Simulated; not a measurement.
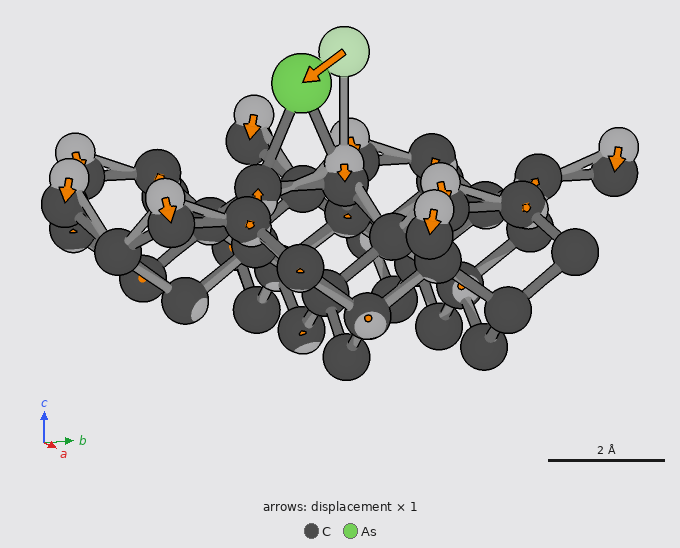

A relaxation of a slab of composition C$_{192}$As. The starting structure is drawn faded, the final one solid; orange arrows show the displacements, at their true length.

The picture is a ball-and-stick view of the atoms within 5.8 Å of the atom that moves most (axes of the cell of the calculation, outlined in the plane, without the vacuum (origin shifted)), seen slightly off an axis.

Method: DFT, PBEsol, PAW, plane waves. Set-up: plane-wave cutoff 420 eV; k-point mesh 2 × 2 × 1; collinear spin; atoms relaxed in a fixed cell; force threshold 0.03 eV/Å; at most 80 steps.

### Which element moves most?

Arsenic: up to 0.93 Å, against 0.53 Å for carbon.

### What did the optimiser do to the structure, and how much energy did it gain?

The atom that moves furthest relative to the layer's centre is the As atom (0.93 Å at 57° to the normal (−c side)). Largest moves by element: As 0.93 Å, C 0.53 Å. The cell stays as it was. Some distances before and after: As–C 2.994 → 1.967 Å, C–C 1.718 → 1.389 Å, C–C 1.696 → 1.389 Å, C–C 1.835 → 1.530 Å. New bonds form, among them: As–C (2.99 → 1.97 Å). Bond angles that change, for instance: C–C–As 109.0° → 66.2°, C–C–C 97.0° → 128.5°, C–C–C 97.9° → 128.5°. Over 9 geometry steps the energy falls by 58.049 eV per cell of the calculation. The largest force component goes from 6.7 to 0.013 eV/Å. The run may lie on a higher electronic state than the lowest, so the end point isn't shown to be the ground-state structure. The run took 3.4 min on 1 × NVIDIA H100 80GB HBM3 with 11 threads of AMD EPYC 7R13 Processor, peak memory 5.3 GiB.
